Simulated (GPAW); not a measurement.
# Eigenchannels: one Ga atom in an Al chain

The transmission of one Ga atom in an Al chain is taken apart here into eigenchannels, independent ways through the junction (LDA in GPAW, DZP basis). They are numbered by size at each energy, so that one number can stand for different waves at different energies. The atoms stand where they were built, without relaxation. Both spins are treated alike.

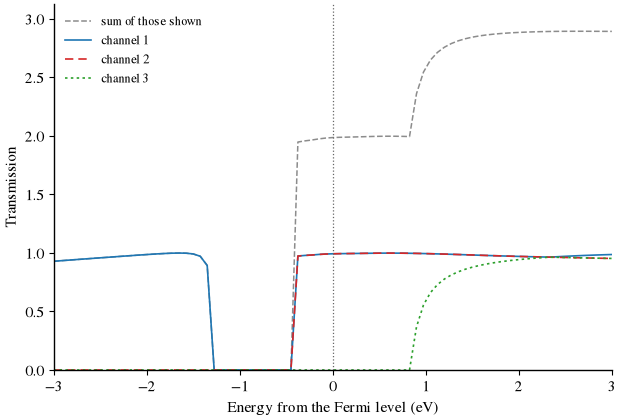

At the Fermi level channel 1, channel 2 and channel 3 pass 0.99, 0.99 and 0.00 of an electron wave for each spin. In this window channel 2 passes more than a tenth only from −0.38 eV on. The leads are straight, evenly spaced chains, which a free chain of such atoms needn't be.

Values given without a source come from calculations.

Measured cost: 61 s on 1 thread of Arm Neoverse V1, shared host (GPAW, transmission, LDA, LCAO, Al12Ga, 13 atoms, k-mesh 1×1×3, basis dzp, transverse mesh 1×1).
